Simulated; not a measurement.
A series of calculations on CH₉ClSi₃

## 1. Relaxation

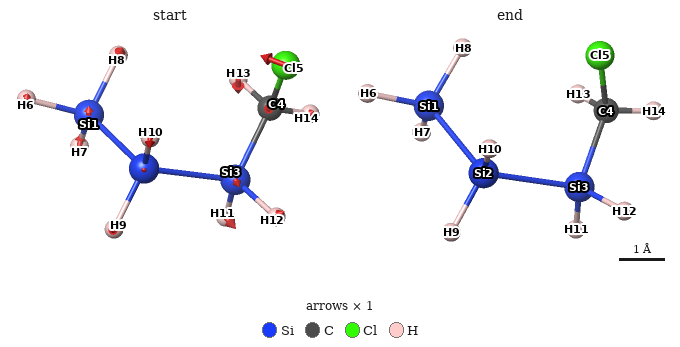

The structure of CH9ClSi3 before (left) and after (right) a relaxation, at one scale. The red arrows give the displacements, at their true length.

Style: ball-and-stick. Shown at a tilt.

The run was meant to prepare an end point of a later path (torsion) calculation, from a guessed geometry; whether the relaxed structure still is that end point isn't judged here.

These are results of RKS BLYP-D4/def2-SVP, not measurements. Settings: no spin polarisation; force threshold 0.015 eV/Å; at most 40 steps.

Describe what moved and what it gained.

The largest move after the best rigid fit is that of Cl5, 0.66 Å. By element the largest moves are Cl 0.66 Å, H 0.45 Å, C 0.23 Å, Si 0.22 Å. Among the contacts that change: Si1–Si2 2.229 → 2.363 Å, C4–Cl5 1.724 → 1.836 Å, Si3–C4 1.807 → 1.916 Å, C4–H13 1.209 → 1.107 Å. Among the angles between lasting bonds that change: H13–C4–H14 101.0° → 108.4°, Si3–C4–Cl5 115.1° → 109.0°, C4–Si3–H11 113.7° → 108.0°. The energy falls by 57.8 kJ/mol in 11 accepted moves (12 points after the start). Largest force component: 4.1 eV/Å at the start, 0.012 eV/Å at the end. The line search rejected the trial step at point 9 of the run, counted from 0. Cost: 42 s on 2 threads of Intel(R) Xeon(R) Platinum 8259CL CPU @ 2.50GHz (Skylake/Cascade Lake), on a shared host, peak memory 0.2 GiB.

## 2. Relaxation

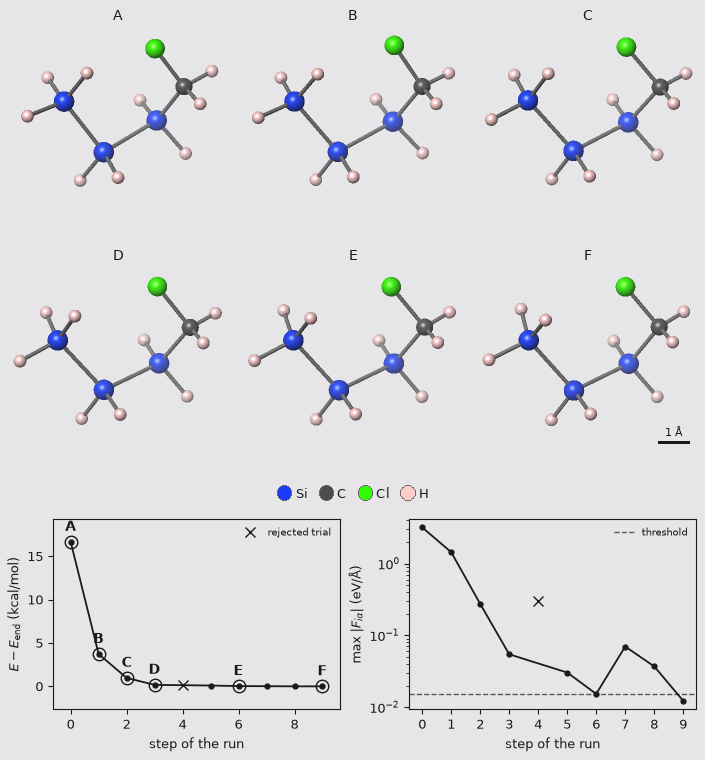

Frames of a relaxation of CH9ClSi3, marked on the history of the run. A ball-and-stick model, seen at a tilt.

The run was meant to prepare an end point of a later path (torsion) calculation, from a guessed geometry; whether the relaxed structure still is that end point isn't judged here.

Method: RKS BLYP-D4/def2-SVP.

Input file:
```yaml
crystal:
  periodic: [false, false, false]
  atoms:
    - { symbol: Si, position_ang: [-1.2775, 1.5895, 0.8209] }
    - { symbol: Si, position_ang: [0.7118, 0.639, 1.1515] }
    - { symbol: Si, position_ang: [0.5851, -1.375, 0.0378] }
    - { symbol: C, position_ang: [0.2623, -1.1405, -1.7243] }
    - { symbol: Cl, position_ang: [-1.19152, -0.29193, -2.09435] }
    - { symbol: H, position_ang: [-1.3806, 3.0009, 1.4267] }
    - { symbol: H, position_ang: [-2.3792, 0.7972, 1.3953] }
    - { symbol: H, position_ang: [-1.5487, 1.7735, -0.6562] }
    - { symbol: H, position_ang: [0.9666, 0.4457, 2.65] }
    - { symbol: H, position_ang: [1.8204, 1.4914, 0.6412] }
    - { symbol: H, position_ang: [-0.433, -2.2159, 0.7275] }
    - { symbol: H, position_ang: [1.9251, -2.1004, 0.2249] }
    - { symbol: H, position_ang: [0.22697, -2.21294, -2.28223] }
    - { symbol: H, position_ang: [1.12456, -0.67553, -2.2174] }
basis:
  gaussian: { orbitals: def2-SVP }
hamiltonian:
  xc: blyp
  dispersion: d4
relax:
  f_tol: 0.015
  max_steps: 40
output:
  orbitals: {}
```

Launched with:
```bash
dft run input.yaml --threads 2 --pin off --max-ram 3072MiB --backend cpu --events-out ev --progress --plain --runs-dir out
```

Describe the path.

H8 moves most after the best rigid fit: 0.64 Å. Largest moves by element: H 0.64 Å, Si 0.23 Å, C 0.21 Å, Cl 0.20 Å. Among the contacts that change: Si1–Si2 2.229 → 2.365 Å, C4–Cl5 1.724 → 1.837 Å, Si3–C4 1.807 → 1.917 Å, C4–H13 1.209 → 1.107 Å. Bond angles that change, for instance: Si1–Si2–Si3 104.6° → 113.4°, H13–C4–H14 101.0° → 108.4°, Si3–C4–Cl5 115.1° → 109.5°. Among other motions, groups turn about Si1–Si2 by about 20°. After 8 accepted moves (9 points after the start) the energy has fallen by 16.7 kcal/mol. The largest force component goes from 3.2 to 0.012 eV/Å. The line search rejected the trial step at point 4 of the run, counted from 0. From step 0 to 1: Cl5 moves most (0.19 Å), energy −12.9 kcal/mol. From step 1 to 2: H8 moves most (0.20 Å), energy −2.75 kcal/mol. From step 2 to 3: H8 moves most (0.20 Å), energy −0.81 kcal/mol. From step 3 to 6: H7 moves most (0.11 Å), energy −0.14 kcal/mol. From step 6 to 9: H7 moves most (0.10 Å), energy −0.03 kcal/mol.

```json
{"step": "0", "E − E(0), kcal/mol": "0.00", "largest force component, eV/Å": "3.1911", "note": ""}
{"step": "1", "E − E(0), kcal/mol": "-12.94", "largest force component, eV/Å": "1.4423", "note": ""}
{"step": "2", "E − E(0), kcal/mol": "-15.69", "largest force component, eV/Å": "0.2744", "note": ""}
{"step": "3", "E − E(0), kcal/mol": "-16.50", "largest force component, eV/Å": "0.0544", "note": ""}
{"step": "4", "E − E(0), kcal/mol": "-16.49", "largest force component, eV/Å": "0.2976", "note": "rejected"}
{"step": "5", "E − E(0), kcal/mol": "-16.57", "largest force component, eV/Å": "0.0303", "note": ""}
{"step": "6", "E − E(0), kcal/mol": "-16.64", "largest force component, eV/Å": "0.0153", "note": ""}
{"step": "7", "E − E(0), kcal/mol": "-16.65", "largest force component, eV/Å": "0.0699", "note": ""}
{"step": "8", "E − E(0), kcal/mol": "-16.67", "largest force component, eV/Å": "0.0369", "note": ""}
{"step": "9", "E − E(0), kcal/mol": "-16.67", "largest force component, eV/Å": "0.0122", "note": ""}
```

## 3. Path

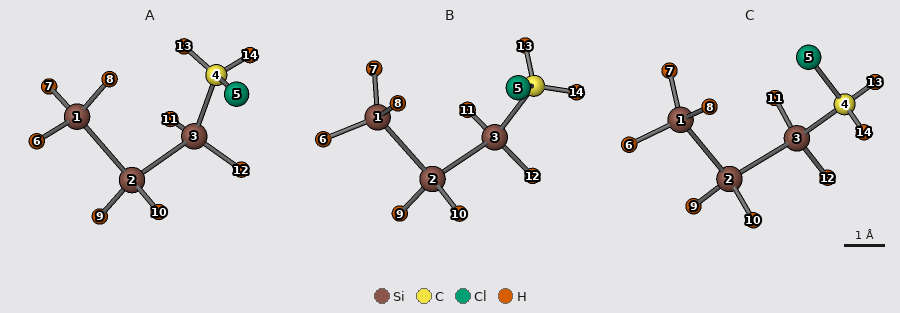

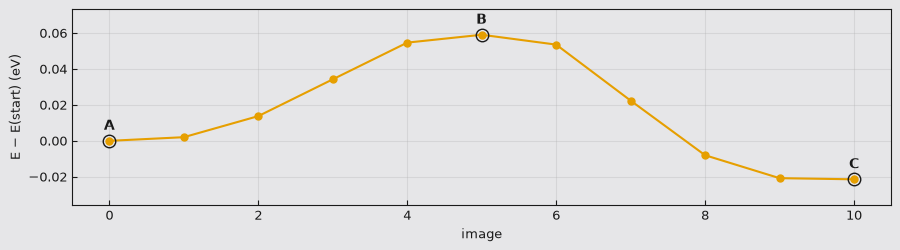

A search for the minimum-energy path of CH9ClSi3 by the nudged elastic band. Images are numbered from 0 (start) to 10 (end). Frames A to C are images 0, 5, 10. A ball-and-stick model, seen at a tilt.

Theory: RKS BLYP-D4/def2-SVP. Set-up: 9 movable images; climbing image; force threshold 0.05 eV/Å; iteration limit 36; starting path through a guess of the saddle point.

Question: What happens along the path, and what is the barrier?

Answer: The motion is a rotation about the Si3–C4 bond by about 110°. No bond forms or breaks between the ends. Bond angles that change up to the highest image, for instance: Si2–Si3–C4 107.5° → 110.6°, Si3–C4–Cl5 109.0° → 112.0°. Forward barrier 0.059 eV, backward barrier 0.080 eV, with image 5 at the top; the reaction energy is −0.021 eV. The band converged in 29 iterations. The largest component of the band force went from 7.9 to 0.048 eV/Å. The climbing image converged on the top of the path. Its vibrational analysis gives one imaginary mode (83i cm⁻¹), as a transition state must have.

The run took 12 min on 2 threads of Intel(R) Xeon(R) Platinum 8259CL CPU @ 2.50GHz (Skylake/Cascade Lake), on a shared host, peak memory 0.21 GiB.
